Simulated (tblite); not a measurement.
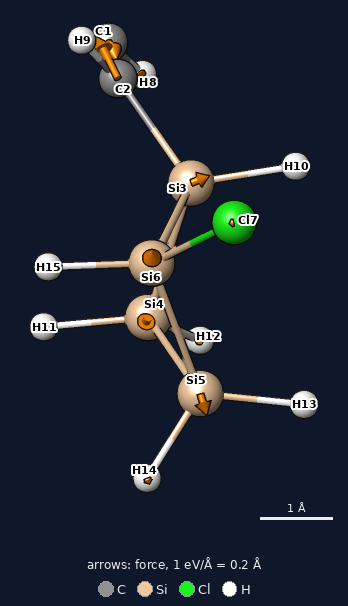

Starting geometry of C$_{2}$H$_{8}$ClSi$_{4}$ (multiplicity 2) with the computed forces as orange arrows. The picture is a ball-and-stick view, seen from a free direction.

Theory: tblite, GFN2-xTB geometry optimisation, gas phase. 

Q: What follows when this structure is relaxed?

A: It isn't relaxed: the largest force vector, on C2, is 3.86 eV/Å. The final displacements have little in common with the starting forces (cosine between the two patterns 0.06). Over 176 geometry steps the energy falls by 1.196 eV. H9 moves most after the best rigid fit: 1.93 Å. Largest moves by element: H 1.93 Å, Cl 1.27 Å, C 0.71 Å, Si 0.63 Å. Some distances before and after: Si4–Si6 3.033 → 3.355 Å, Si3–Si4 2.239 → 2.376 Å, Si5–Si6 2.239 → 2.367 Å, C2–Si3 1.819 → 1.947 Å. Among the angles between lasting bonds that change: Cl7–Si6–H15 117.9° → 101.9°, Si6–Si3–H10 106.4° → 122.1°, C2–C1–H8 121.7° → 135.3°. Among other motions, torsion angles change about C2–Si3 by about 70°.

Run time: the GFN2-xTB geometry optimisation behind this (15 atoms in its input) needed 1.8 s on one thread of Arm Neoverse V2, with a peak memory of 0.18 GiB. The host was shared with other jobs, which can slow a run.
